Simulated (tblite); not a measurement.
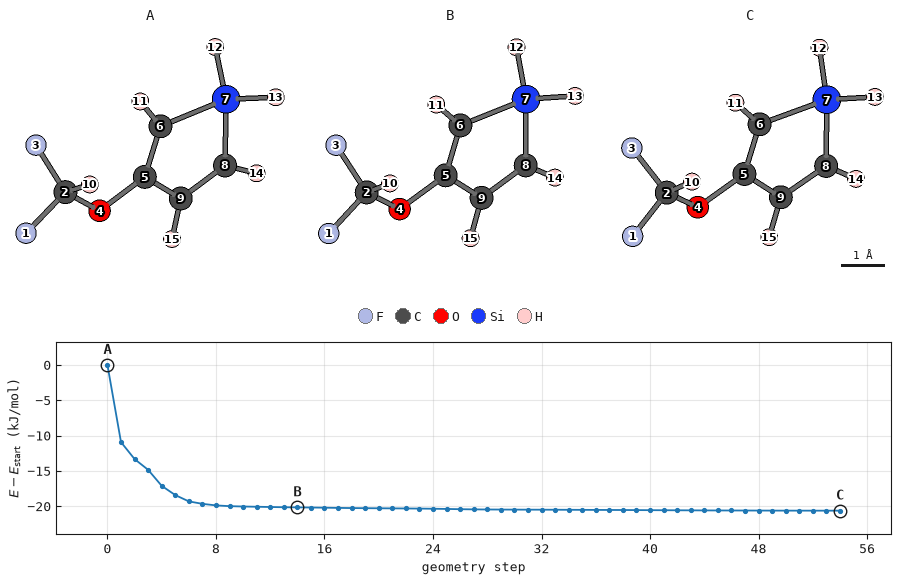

Frames of a relaxation of C₅H₆F₂OSi, marked on the history of the run. The picture is a ball-and-stick view, seen at a tilt.

Level of theory: GFN2-xTB geometry optimisation, gas phase (tblite). 

Question: Describe the path.

Answer: After 54 geometry steps the energy has fallen by 20.6 kJ/mol. The atom that moves furthest after the best rigid fit is F1 (0.17 Å). By element the largest moves are F 0.17 Å, H 0.13 Å, O 0.10 Å, C 0.08 Å, Si 0.03 Å. Some distances before and after: C2–O4 1.416 → 1.344 Å, Si7–H13 1.497 → 1.463 Å, F1–C2 1.366 → 1.341 Å, Si7–H12 1.483 → 1.461 Å. Bond angles that change, for instance: Si7–C6–H11 120.4° → 127.7°, Si7–C8–H14 121.6° → 128.6°, C9–C8–H14 127.4° → 122.0°. From step 0 to 14: H11 moves most (0.12 Å), energy −20.1 kJ/mol. From step 14 to 54: F1 moves most (0.13 Å), energy −0.47 kJ/mol.

Time and hardware: the GFN2-xTB geometry optimisation behind this (15 atoms in its input) took 0.34 s of wall time on one thread of Arm Neoverse V2, with a peak memory of 0.18 GiB. The host was shared with other jobs.
